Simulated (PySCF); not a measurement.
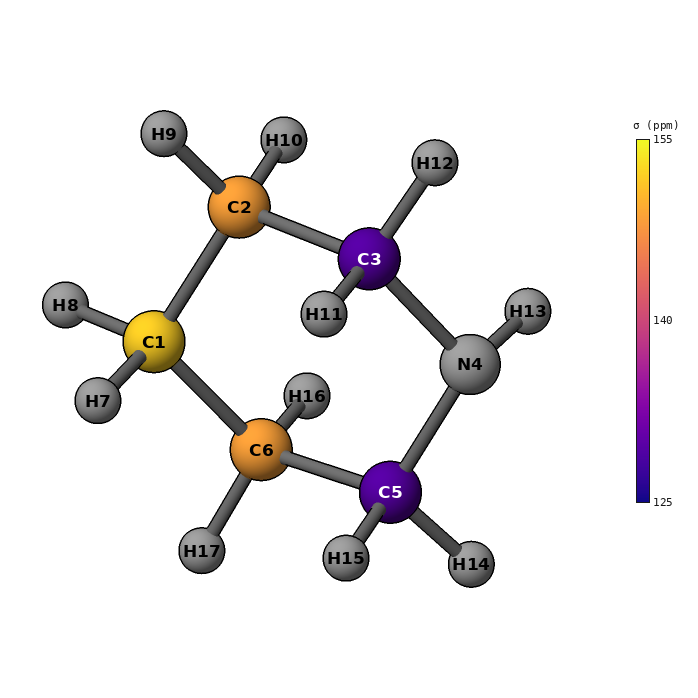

Atoms are coloured by their isotropic NMR shieldings (C only, the others grey). The geometry was computed by an optimisation with PBE0-D3(BJ)/def2-TZVP. No frequency run is at hand to confirm it as a minimum. Properties computed with GIAO KT3/pcSseg-2 NMR shielding, non-relativistic, gas phase (PySCF 2.14.0).

Which C atom is the most shielded (lowest chemical shift)?

Answer. C1 (152.0 ppm).

Which C atom is the least shielded (highest chemical shift)?

Answer. C3, C5 (129.6 to 129.7 ppm).

How wide is the range of C shifts?

Answer. 22.4 ppm.

Give the isotropic NMR shieldings of the C atoms atom by atom.

| atom | σ (ppm) |
| --- | --- |
| C1 | 152.0 |
| C2 | 148.5 |
| C3 | 129.7 |
| C5 | 129.6 |
| C6 | 148.5 |

Timing: the KT3/pcSseg-2 NMR shielding run behind this (17 atoms in its input) took 95 s on one thread of Arm Neoverse V1, with a peak memory of 1.4 GiB. The host was shared with other jobs.
